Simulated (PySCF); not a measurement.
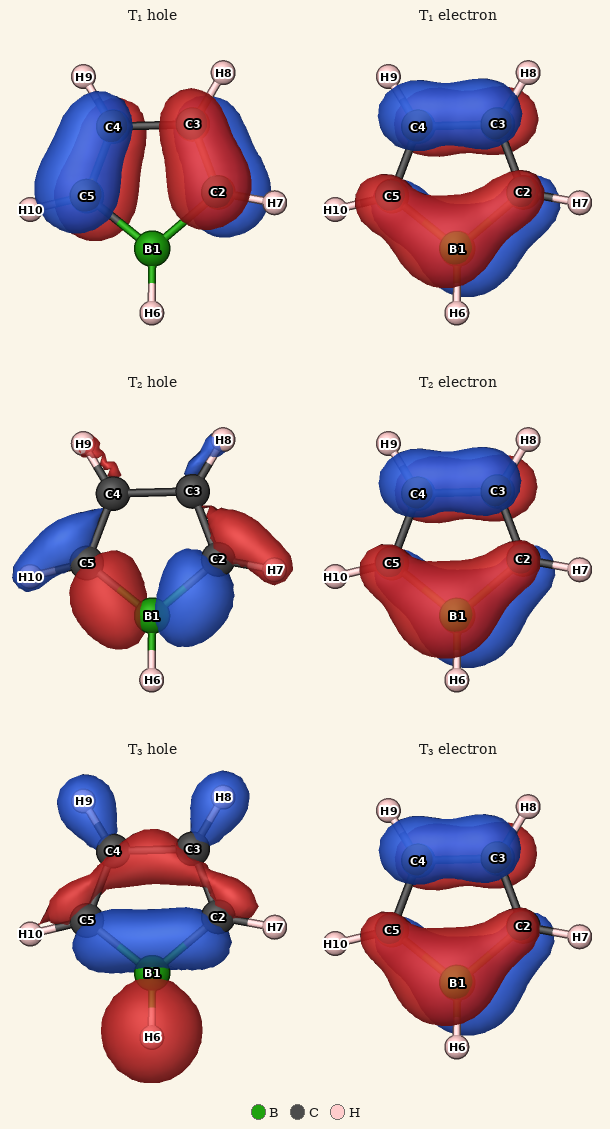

Figure. C4H5B, SMILES `B1C=CC=C1`. Leading natural transition orbitals (TDA triplet states).

Level of theory: PBE/6-31+G* (PySCF), at a geometry from GFN2-xTB. This is a single-reference result, which may miss multireference character in this system. No frequency check shows the geometry to be a minimum.

Geometry (Å), atoms numbered from 1:

```
B1       0.0033    1.3315    0.0000
C2      -1.2288    0.3484    0.0000
C3      -0.7457   -0.8976    0.0000
C4       0.7418   -0.9005    0.0000
C5       1.2298    0.3436    0.0000
H6       0.0064    2.4965    0.0000
H7      -2.2847    0.5661    0.0000
H8      -1.3101   -1.8176    0.0000
H9       1.3026   -1.8227    0.0000
H10      2.2865    0.5571    0.0000
```

### Describe these excited states.

By state:
- T₁: 1.23 eV (1008 nm), spin-forbidden from the singlet ground state; the leading pair carries 100 %; hole on C2 and C5 (26 % each) and C3 and C4 (18 % each), electron on B1 (30 %), C3 and C4 (17 % each) and C2 and C5 (14 % each); their centroids lie 0.3 Å apart.
- T₂: 3.41 eV (364 nm), spin-forbidden from the singlet ground state; the leading pair carries 100 %; hole on B1 (27 %) and C2 and C5 (24 % each), electron on B1 (35 %), C3 and C4 (16 % each) and C2 and C5 (12 % each); their centroids lie 0.2 Å apart.
- T₃: 3.70 eV (335 nm), spin-forbidden from the singlet ground state; the leading pair carries 100 %; hole on B1 (28 %), H6 (21 %) and C2 and C5 (12 % each), electron on B1 (36 %), C3 and C4 (16 % each) and C2 and C5 (12 % each); their centroids lie 0.4 Å apart.

The PySCF run behind this (10 atoms in its input) took 52 s of wall time on one thread of Intel Xeon Platinum 8375C (Ice Lake). The host was shared with other jobs, which can slow a run.
